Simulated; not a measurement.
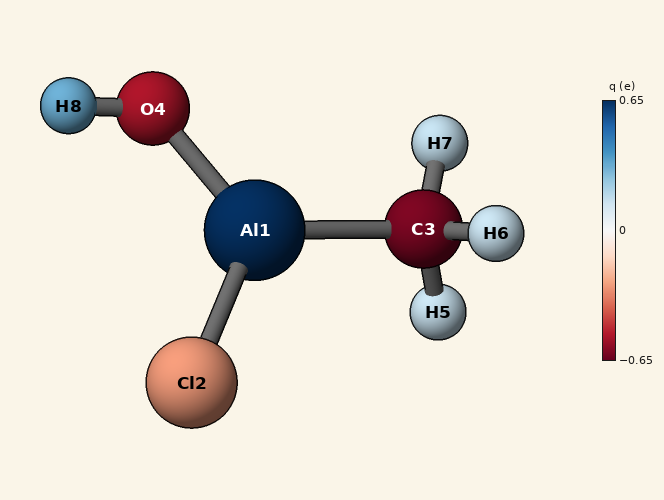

Atoms are coloured by their Mulliken charges. The computed structure is the end point of a PBE0-D4/def2-TZVP optimisation. Method: RKS PBE0-D4/def2-TZVP.

List the Mulliken charges.

```tsv
atom	value (e)
Al1	0.65
Cl2	−0.28
C3	−0.61
O4	−0.53
H5	0.15
H6	0.15
H7	0.16
H8	0.32
```

Mulliken values depend strongly on the basis set and can even reverse the polarity of a bond.

Cost: the PBE0-D4/def2-TZVP vibrational analysis behind this (8 atoms in its input) took 63 s (wall time) on 4 threads of Arm Neoverse V1. The host was shared, and the program was a development build.
